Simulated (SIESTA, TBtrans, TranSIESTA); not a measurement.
# Transport through Si chain with one bond drawn out by 0.5 Å, part 4 of 5

Aim: the current through Si chain with one bond drawn out by 0.5 Å as the bias grows, with the potential solved under bias. The current runs along the third cell vector; the first and last atoms are layers of the leads.

SIESTA 5.4.2, TranSIESTA 5.4.2 and TBtrans 5.4.2; PBE, numerical atomic orbitals (DZP), PseudoDojo norm-conserving files converted to PSML; Green functions with half-infinite leads (the session's first sound run).

So far, transmission at the Fermi level: step 4 (transmission at zero bias) 2.09; step 6 (bias 0.1 V) 2.09; step 8 (bias 0.2 V) 2.08; step 10 (bias 0.4 V) 2.06; step 11 (bias 0.7 V) 2.00.

## (12) Current against voltage, case first run

This step: PBE, numerical atomic orbitals (DZP), PseudoDojo norm-conserving files converted to PSML; open system by non-equilibrium Green functions (SIESTA post-processed).

The currents of all voltages are gathered, beside the estimate that a fixed zero-bias T(E) would give.

Table of current through one cell, both spins by bias:

```
bias (V)  self-consistent (μA)  from the zero-bias transmission (μA)
   0.000                     0                                     0
   0.100                  16.2                                  16.2
   0.200                  32.3                                  32.4
   0.400                  63.8                                  64.6
   0.700                   108                                   112
```

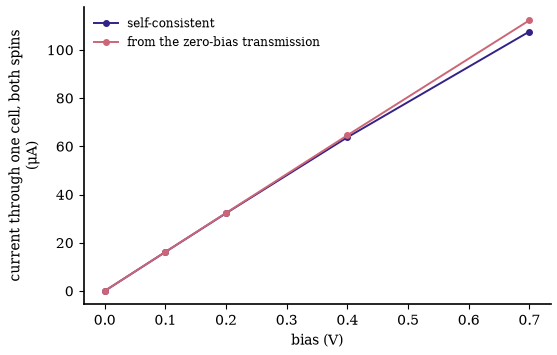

Current through one cell, both spins against bias.

## (13) Self-consistent junction under bias, case bias reversed, bias -0.1 V

This step: PBE, numerical atomic orbitals (DZP), PseudoDojo norm-conserving files converted to PSML; open system by non-equilibrium Green functions (TranSIESTA 5.4.2).

The bias is reversed, starting again from a zero-bias density: -0.1 V.

DEV.fdf

```
SystemLabel DEV
NumberOfAtoms 12
NumberOfSpecies 1
%block ChemicalSpeciesLabel
  1 14 Si
%endblock ChemicalSpeciesLabel
LatticeConstant 1.0 Ang
%block LatticeVectors
  9.000000 0.000000 0.000000
  0.000000 9.000000 0.000000
  0.000000 0.000000 26.900000
%endblock LatticeVectors
AtomicCoordinatesFormat Ang
%block AtomicCoordinatesAndAtomicSpecies
  4.500000 4.500000 1.100000 1
  4.500000 4.500000 3.300000 1
  4.500000 4.500000 5.500000 1
  4.500000 4.500000 7.700000 1
  4.500000 4.500000 9.900000 1
  4.500000 4.500000 12.100000 1
  4.500000 4.500000 14.800000 1
  4.500000 4.500000 17.000000 1
  4.500000 4.500000 19.200000 1
  4.500000 4.500000 21.400000 1
  4.500000 4.500000 23.600000 1
  4.500000 4.500000 25.800000 1
%endblock AtomicCoordinatesAndAtomicSpecies
XC.Functional GGA
XC.Authors PBE
PAO.BasisSize DZP
PAO.EnergyShift 0.01 Ry
PAO.SplitNorm 0.15
Mesh.Cutoff 250 Ry
ElectronicTemperature 300 K
Spin non-polarized
MaxSCFIterations 120
SCF.MustConverge true
SCF.DM.Tolerance 0.002
SCF.H.Tolerance 0.03 eV
TS.SCF.DM.Tolerance 0.0001
TS.SCF.H.Tolerance 3.675e-04 Ry
SCF.Mixer.Method Pulay
SCF.Mixer.Weight 0.1
SCF.Mixer.History 4
WriteMullikenPop 1
%block kgrid.MonkhorstPack
  1 0 0 0.0
  0 1 0 0.0
  0 0 6 0.0
%endblock kgrid.MonkhorstPack
%block TS.Elecs
  Left
  Right
%endblock TS.Elecs
%block TS.Elec.Left
  HS ELEC.TSHS
  DM-init bulk
  chemical-potential Left
  semi-inf-direction -A3
  electrode-position 1
  bulk true
  Eta 0.0001 eV
  Out-of-core true
  tbt.Out-of-core false
%endblock TS.Elec.Left
%block TS.Elec.Right
  HS ELEC.TSHS
  DM-init bulk
  chemical-potential Right
  semi-inf-direction +A3
  electrode-position end -1
  bulk true
  Eta 0.0001 eV
  Out-of-core true
  tbt.Out-of-core false
%endblock TS.Elec.Right
%block TS.ChemPots
  Left
  Right
%endblock TS.ChemPots
%block TS.ChemPot.Left
  mu V/2
  contour.eq
    begin
      C-Left
      T-Left
    end
%endblock TS.ChemPot.Left
%block TS.Contour.C-Left
  part circle
  from -30.0 eV + V/2 to -10 kT + V/2
  points 25
  method g-legendre
%endblock TS.Contour.C-Left
%block TS.Contour.T-Left
  part tail
  from prev to inf
  points 10
  method g-fermi
%endblock TS.Contour.T-Left
%block TS.ChemPot.Right
  mu -V/2
  contour.eq
    begin
      C-Right
      T-Right
    end
%endblock TS.ChemPot.Right
%block TS.Contour.C-Right
  part circle
  from -30.0 eV - V/2 to -10 kT - V/2
  points 25
  method g-legendre
%endblock TS.Contour.C-Right
%block TS.Contour.T-Right
  part tail
  from prev to inf
  points 10
  method g-fermi
%endblock TS.Contour.T-Right
TS.Elecs.Neglect.Principal true
TS.Contours.Eq.Pole 2.5 eV
%block TS.Contours.nEq
  neq
%endblock TS.Contours.nEq
%block TS.Contour.nEq.neq
  part line
  from -|V|/2 - 5 kT to |V|/2 + 5 kT
  delta 0.02 eV
  method mid-rule
%endblock TS.Contour.nEq.neq
SaveElectrostaticPotential true
DM.UseSaveDM true
SolutionMethod transiesta
TS.Voltage -0.1 eV
TS.SCF.dQ.Converge false
TS.Contours.nEq.Eta 0.005 eV
```

Launch:

```console
OMP_NUM_THREADS=1 mpirun -n 2 siesta DEV.fdf > reverse.scf-0.1.out
```

What it wrote:

```text
[...]
initatomlists: Number of atoms, orbitals, and projectors:     12   156   216
siesta: k-grid: Number of k-points = 4
ts: Voltage                                         =   -0.1000 Volts
Attempting to read DM, EDM from TSDE file... Succeeded...
InitMesh: MESH = 90 x 90 x 256 = 2073600
[...]
iscf     Eharris(eV)        E_KS(eV)     FreeEng(eV)     dDmax    Ef(eV) dHmax(eV)
[...]
ts-scf:    4    -1786.888470    -1786.811266    -1786.811266  0.001334 -4.764534  0.028743
ts-q:    14.661    14.637     1.352    14.637     1.344 -0.681E-02
[...]
ts-q:    14.661    14.637     1.352    14.637     1.344 -0.564E-02
ts-scf:    7    -1786.795683    -1786.796454    -1786.796454  0.000099 -4.764534  0.001608
[...]
SCF Convergence by DM+H criterion
max |DM_out - DM_in|         :     0.0000993442
max |H_out - H_in|      (eV) :     0.0016080109
     Q(TS) - Q(dev)          :    -0.0056381621
SCF cycle converged after 7 iterations
Total charge                  [Q]  :     47.99436
Excess charge                [dQ]  : -5.63816E-03
siesta:         Total =   -1352.579334
siesta:         Fermi =      -4.764534
dhscf: Vacuum level (max, mean) =    0.006668   -0.059865 eV
Job completed
```

Elapsed: 13 s, on 2 MPI ranks of Arm Neoverse V1, shared host; peak memory 0.62 GiB.

The potential energy less that at 0 V, bias -0.1 V oscillates, so the rows of the table below give means over windows of 2 Å about each position, cut where the curve ends. Its maxima inside the range that stand out by 2 % of the span (Å: eV): 5.5: -0.0397, 9.9: -0.00456, 15.7: 0.0239, 18.8: 0.0519. Its minima: 8.1: -0.0526, 11.2: -0.0252, 17.0: 0.00257, 21.2: 0.0395.

Electrostatic, mean over the points within 1.5 Å of the atoms' projections. Potential energy less that at 0 V, bias -0.1 V against z; means over each step:

```
z (Å)  potential energy less that at 0 V, bias -0.1 V (eV)
    0                                              -0.0488
    2                                              -0.0454
    4                                              -0.0413
    6                                              -0.0407
    8                                              -0.0470
   10                                              -0.0142
   12                                              -0.0233
   14                                              0.00989
   16                                               0.0175
   18                                               0.0303
   20                                               0.0440
   22                                               0.0401
   24                                               0.0436
   26                                               0.0480
```

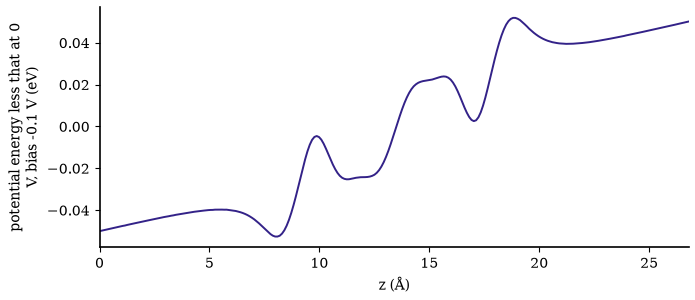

Potential energy less that at 0 V, bias -0.1 V, plotted against z.

The open region is not held to a fixed charge; it ends 0.0056 electron under neutrality, which is small. Over a third of the bias falls in the electrode layers or within 2 Å of them; a longer scattering region was not tried.

## (14) Transmission and current under bias, case bias reversed, bias -0.1 V

This step: PBE, numerical atomic orbitals (DZP), PseudoDojo norm-conserving files converted to PSML; open system by non-equilibrium Green functions (TBtrans 5.4.2).

TBT.fdf

```
TS.Voltage -0.1 eV
%block TBT.k
  1 0 0 0.0
  0 1 0 0.0
  0 0 1 0.0
%endblock TBT.k
%block TBT.Contour.line
  from -2.0125 eV to 2.0125 eV
  delta 0.025 eV
  method mid-rule
%endblock TBT.Contour.line
TBT.T.Bulk true
TBT.DOS.Gf true
TBT.T.Eig 3
TBT.Elecs.Eta 0.0001 eV
TBT.DOS.A true
TBT.Current.Orb true
%include DEV.fdf
```

Launch:

```console
OMP_NUM_THREADS=1 mpirun -n 2 tbtrans TBT.fdf > reverse.tbt-0.1.out
```

What it wrote:

```text
[set-up: chosen lines alone; mixer, timer, moment and ruler lines and repeats of a warning are left out throughout]
                           *  WELCOME TO TBtrans  *
reinit: Reading from file TBT.fdf
reinit: System Label: DEV
tbt: Number of transport k-points = 1
tbt: Electronic temperature (reference)             =  300.0000 K
tbt: Voltage                                        =   -0.1000 Volts
tbt:           >> Electrodes <<
tbt: >> Left
tbt:   Chemical shift                               =   -0.050000 eV
tbt:   Electronic temperature                       =  300.000000 K
[...]
tbt:   Chemical shift                               =    0.050000 eV
tbt:   Electronic temperature                       =  300.000000 K
tbt:   Electrode self-energy imaginary Eta          =  0.1000E-03 eV
ts:              >> TBtrans contour <<
 Left principal cell is perfect!
 Right principal cell is perfect!
Region (4): [A]-device
  [ 5 -- 8 ]
  [ 1 -- 4 ]
  [ 5 -- 7 ]
  [ 9 -- 12 ]
  [ 6 -- 8 ]
Region (2): [TRI] device region
tbt: [memory] sum of electrode and sparse: 625.641 kB
tbt: Estimated file size of DEV.TBT.nc: 1.677 MB
[...]
Currents (ensure entire Fermi function window):
Left -> Right, V [V] / I [A]: -.100000     V / -.809053E-05 A
Left -> Right, V [V] / P [W]: -.100000     V / -.407279E-06 W
```

Wall time 1.9 s (2 MPI ranks); peak memory 0.2 GiB.

One spin; bias -0.1 V; set to 0 where a lead has no channel. Transmission against energy, zero at the mean Fermi level:

```
energy (eV)  transmission
     -2.000             0
     -1.500             0
     -1.000         0.479
     -0.500          1.77
      0.000          2.09
      0.500          2.13
      1.000          2.13
      1.500          2.14
      2.000          2.17
```

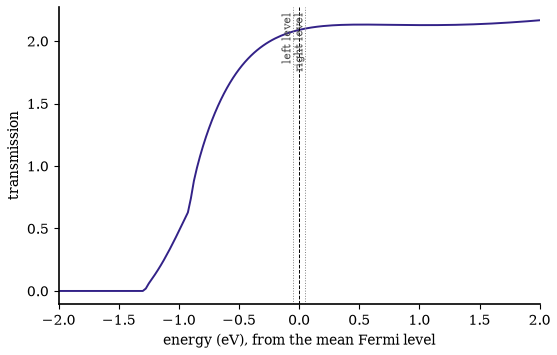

Transmission against energy.

The current is -16.2 μA for both spins, so I/V is 2.09 G0. TBtrans prints one spin, half of that. By hand: Landauer's sum over the window from -0.05 to 0.05 eV: T at five even points is 2.08, 2.08, 2.09, 2.10, 2.10, Simpson's rule gives a mean of 2.09, and I ≈ 77.48 µS × 2.09 × -0.1 V = -16.2 μA, with sharp Fermi edges.

## (15) Transmission and current under bias, case bias reversed, bias -0.2 V

The self-consistent run for this step, of the same form as before, is left out; it ended after 9 cycles with 0.006 electron out of balance.

TBT.fdf, as its differences from that of step 14:

```diff
@@ -1,2 +1,2 @@
-TS.Voltage -0.1 eV
+TS.Voltage -0.2 eV
 %block TBT.k
```

Launch:

```console
OMP_NUM_THREADS=1 mpirun -n 2 tbtrans TBT.fdf > reverse.tbt-0.2.out
```

What it wrote:

```text
[set-up: chosen lines alone; mixer, timer, moment and ruler lines and repeats of a warning are left out throughout]
                           *  WELCOME TO TBtrans  *
reinit: Reading from file TBT.fdf
reinit: System Label: DEV
tbt: Number of transport k-points = 1
tbt: Electronic temperature (reference)             =  300.0000 K
tbt: Voltage                                        =   -0.2000 Volts
tbt:           >> Electrodes <<
tbt: >> Left
tbt:   Chemical shift                               =   -0.100000 eV
tbt:   Electronic temperature                       =  300.000000 K
[...]
tbt:   Chemical shift                               =    0.100000 eV
tbt:   Electronic temperature                       =  300.000000 K
tbt:   Electrode self-energy imaginary Eta          =  0.1000E-03 eV
ts:              >> TBtrans contour <<
 Left principal cell is perfect!
 Right principal cell is perfect!
Region (4): [A]-device
  [ 5 -- 8 ]
  [ 1 -- 4 ]
  [ 5 -- 7 ]
  [ 9 -- 12 ]
  [ 6 -- 8 ]
Region (2): [TRI] device region
tbt: [memory] sum of electrode and sparse: 625.641 kB
tbt: Estimated file size of DEV.TBT.nc: 1.677 MB
[...]
Currents (ensure entire Fermi function window):
Left -> Right, V [V] / I [A]: -.200000     V / -.161329E-04 A
Left -> Right, V [V] / P [W]: -.200000     V / -.162345E-05 W
```

It took 1.9 s on 2 MPI ranks; peak memory 0.2 GiB.

One spin; bias -0.2 V; set to 0 where a lead has no channel. Transmission against energy, zero at the mean Fermi level:

```
energy (eV)  transmission
     -2.000             0
     -1.500             0
     -1.000         0.495
     -0.500          1.77
      0.000          2.08
      0.500          2.13
      1.000          2.13
      1.500          2.14
      2.000          2.17
```

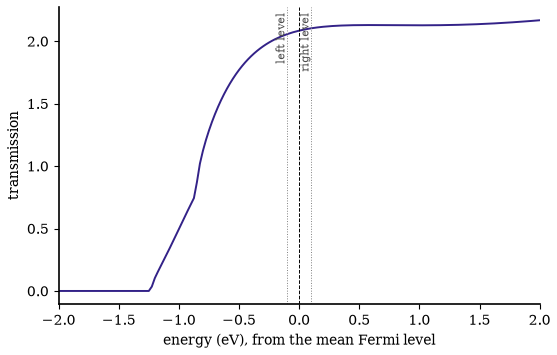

Transmission against energy.

The current is -32.3 μA for both spins, so I/V is 2.08 G0. TBtrans prints one spin, half of that. By hand: Landauer's sum over the window from -0.1 to 0.1 eV: T at five even points is 2.06, 2.07, 2.08, 2.10, 2.10, Simpson's rule gives a mean of 2.08, and I ≈ 77.48 µS × 2.08 × -0.2 V = -32.3 μA, with sharp Fermi edges.

## (16) The open system under bias, case bias reversed, bias -0.4 V

This step: PBE, numerical atomic orbitals (DZP), PseudoDojo norm-conserving files converted to PSML; open system by non-equilibrium Green functions (TranSIESTA 5.4.2).

The bias moves on to -0.4 V from the last converged density.

DEV.fdf, as its differences from that of step 13:

```diff
@@ -134,3 +134,3 @@
 SolutionMethod transiesta
-TS.Voltage -0.1 eV
+TS.Voltage -0.4 eV
 TS.SCF.dQ.Converge false
```

Launch:

```console
OMP_NUM_THREADS=1 mpirun -n 2 siesta DEV.fdf > reverse.scf-0.4.out
```

What it wrote:

```text
[...]
initatomlists: Number of atoms, orbitals, and projectors:     12   156   216
siesta: k-grid: Number of k-points = 4
ts: Voltage                                         =   -0.4000 Volts
Attempting to read DM, EDM from TSDE file... Succeeded...
InitMesh: MESH = 90 x 90 x 256 = 2073600
[...]
iscf     Eharris(eV)        E_KS(eV)     FreeEng(eV)     dDmax    Ef(eV) dHmax(eV)
[...]
ts-scf:    9    -1786.736115    -1786.737215    -1786.737215  0.000243 -4.764534  0.003136
ts-q:    14.666    14.637     1.362    14.637     1.328 -0.732E-02
[...]
ts-q:    14.665    14.637     1.362    14.637     1.329 -0.757E-02
ts-scf:   12    -1786.736318    -1786.736273    -1786.736273  0.000030 -4.764534  0.000570
[...]
SCF Convergence by DM+H criterion
max |DM_out - DM_in|         :     0.0000303829
max |H_out - H_in|      (eV) :     0.0005699425
     Q(TS) - Q(dev)          :    -0.0075674857
SCF cycle converged after 12 iterations
Total charge                  [Q]  :     47.99243
Excess charge                [dQ]  : -7.56749E-03
siesta:         Total =   -1352.519153
siesta:         Fermi =      -4.764534
dhscf: Vacuum level (max, mean) =    0.157074   -0.064106 eV
Job completed
```

Run time: 18 s. Hardware: 2 MPI ranks; peak memory 0.62 GiB.

(Part 4 of 5 ends here.)

[Logs are printed without paths, hosts, clocks, repeated set-up lines and the standing remarks that a program may print on its own settings, such as how far it seeks lower states.]

[Hosts, paths, dates, database ids (printed as entryN), source tags and the programs' standing remarks are cut or masked in the printed files.]

[The hand estimate by Mott's formula is printed only where it lies within 25 % of the full integral.]
